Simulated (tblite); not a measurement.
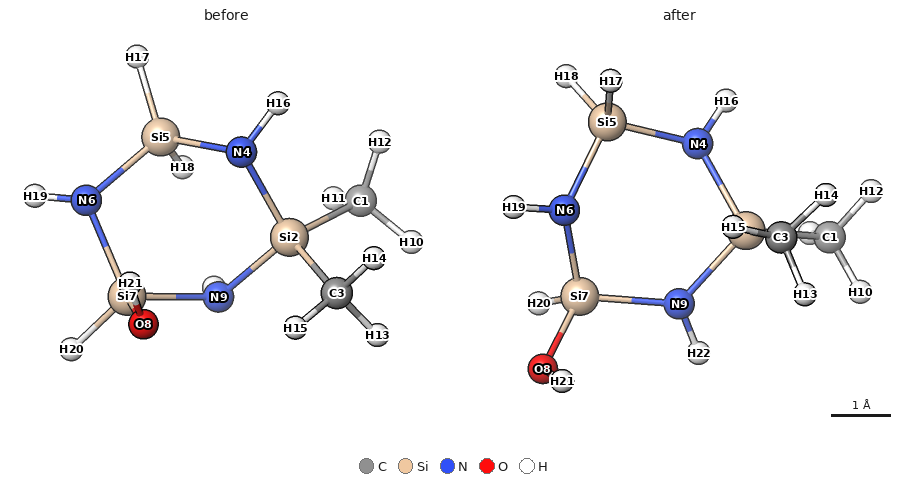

The structure of C₂H₁₃N₃OSi₃ before (left) and after (right) a relaxation, at one scale.

Style: ball-and-stick. Shown from a free direction.

Method: GFN2-xTB geometry optimisation, gas phase in tblite. 

What changed between the two?

The energy falls by 140.8 kJ/mol in 280 geometry steps. The largest move after the best rigid fit is that of H18, 2.19 Å. Largest moves by element: H 2.19 Å, O 1.71 Å, N 1.14 Å, C 1.00 Å, Si 0.68 Å. Some distances before and after: Si7–O8 1.712 → 1.630 Å, N4–Si5 1.799 → 1.721 Å, N6–Si7 1.798 → 1.727 Å, Si2–C3 1.843 → 1.909 Å. Among the angles between lasting bonds that change: Si5–N6–Si7 105.8° → 126.6°, Si2–N4–Si5 104.8° → 124.6°, Si2–N9–Si7 113.4° → 126.1°. Among other motions, torsion angles change about Si7–O8 by about 60°, C1–Si2 by about 30°.
